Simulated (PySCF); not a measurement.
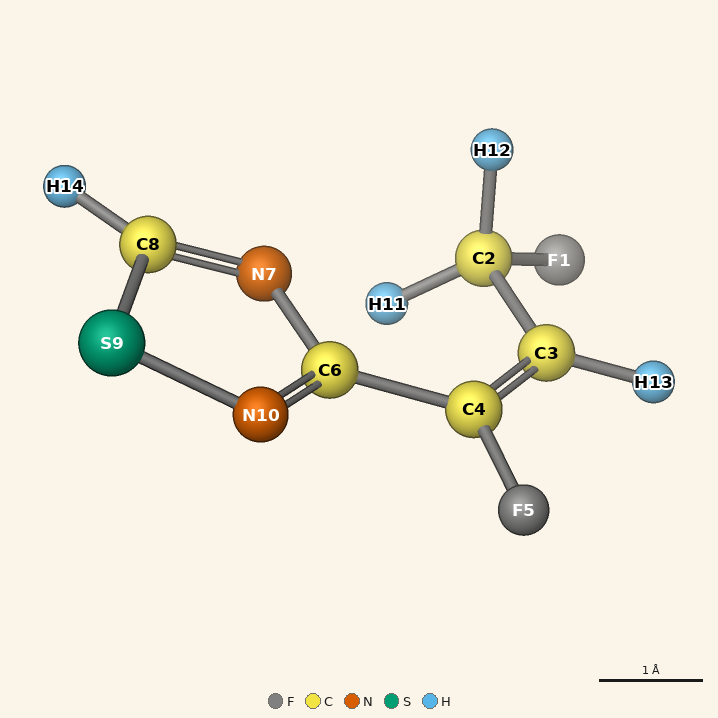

Orthographic view. Depth is shown by fading: the farther an atom, the more it takes the colour of the background. Geometry: a frame of a GFN2-xTB molecular-dynamics simulation, not a minimum.

Write a MOL file (V2000) with the atoms in numerical order, bonds sorted by atom number with the orders drawn, and coordinates in the frame of the picture: x right, y up, z towards the viewer, origin at the mean position.

```
C5H4F2N2S
                    3D

 14 14  0  0  0  0  0  0  0  0999 V2000
    1.7600    0.5700   -2.5400 F   0  0  0  0  0  0  0  0  0  0  0  0
    1.0300    0.5900   -1.3900 C   0  0  0  0  0  0  0  0  0  0  0  0
    1.6400   -0.3400   -0.3600 C   0  0  0  0  0  0  0  0  0  0  0  0
    0.9300   -0.8900    0.6100 C   0  0  0  0  0  0  0  0  0  0  0  0
    1.4200   -1.8700    1.4100 F   0  0  0  0  0  0  0  0  0  0  0  0
   -0.4700   -0.5000    0.8300 C   0  0  0  0  0  0  0  0  0  0  0  0
   -1.1200    0.4400    0.1100 N   0  0  0  0  0  0  0  0  0  0  0  0
   -2.2500    0.7200    0.5600 C   0  0  0  0  0  0  0  0  0  0  0  0
   -2.6000   -0.2400    2.0400 S   0  0  0  0  0  0  0  0  0  0  0  0
   -1.1500   -0.9400    1.8700 N   0  0  0  0  0  0  0  0  0  0  0  0
    0.0800    0.1500   -1.6900 H   0  0  0  0  0  0  0  0  0  0  0  0
    1.1100    1.6500   -1.0000 H   0  0  0  0  0  0  0  0  0  0  0  0
    2.6800   -0.6200   -0.5900 H   0  0  0  0  0  0  0  0  0  0  0  0
   -3.0600    1.2900    0.1400 H   0  0  0  0  0  0  0  0  0  0  0  0
  1  2  1  0
  2  3  1  0
  2 11  1  0
  2 12  1  0
  3  4  2  0
  3 13  1  0
  4  5  1  0
  4  6  1  0
  6  7  1  0
  6 10  2  0
  7  8  2  0
  8  9  1  0
  8 14  1  0
  9 10  1  0
M  END
```

Run time: the PBE0/pcSseg-1 NMR shielding run behind this (14 atoms in its input) took 78 s (wall time) on one thread (processor not recorded).
